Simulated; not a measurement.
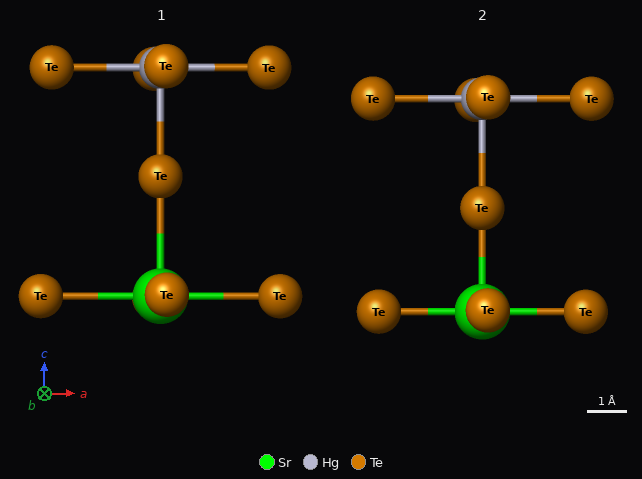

Two geometries of a crystal of SrHgTe₆ (built on the ZrTiF6 type) (coarse preliminary run), drawn at one scale. One is the start of a relaxation, the other its converged end. Style: ball-and-stick. Shown: the atoms within 4.2 Å of the atom that moves most (axes of the conventional cell (4 times the calculation's cell)), from a free direction. Lengths and directions refer to the drawn axes.

Level of theory: DFT PBE, scalar-relativistic, plane waves, PAW. (plane-wave cutoff 420 eV; k-point mesh 4 × 4 × 4; occupations gaussian; smearing width 0.1 eV; no spin polarisation; cell and atoms relaxed; force threshold 0.04 eV/Å; at most 70 steps)

Which one is relaxed?

Structure 1 is the relaxed one. Case: ZrTiF6 type (Fm-3m, No. 225). Over 4 accepted moves (5 points after the start) the energy falls by 1.992 eV per cell of the calculation. Largest force component: 1.9 eV/Å at the start, 0.00015 eV/Å at the end. Pressure: 5.62 GPa at the start and 0.01 GPa at the end. At 1 point the geometry stayed and the basis and grid were re-selected for the new cell (energy shift of 8.4 meV per cell of the calculation at most each time). The largest moves relative to the cell, 0.22 Å, are those of Te atoms. Sr and Hg stay in place. The drawn cell changes as follows: a = b = c 11.118 → 11.937 Å (+7.4 %); the volume changes by +23.8 %. Near-neighbour distances that change, for instance: Sr–Te 2.704 → 3.127 Å, Hg–Te 2.855 → 2.842 Å. The space group stays Fm-3m (No. 225).

Timing: the PBE cell relaxation behind this (8 atoms in its input) took 1.7 min of wall time on one thread of Arm Neoverse V1, with a peak memory of 0.73 GiB. Command: `dft run input.yaml --threads 1 --pin off --max-ram 2560MiB --backend cpu --events-out ev --progress --plain --runs-dir out`. The host was shared, and the program was a development build.
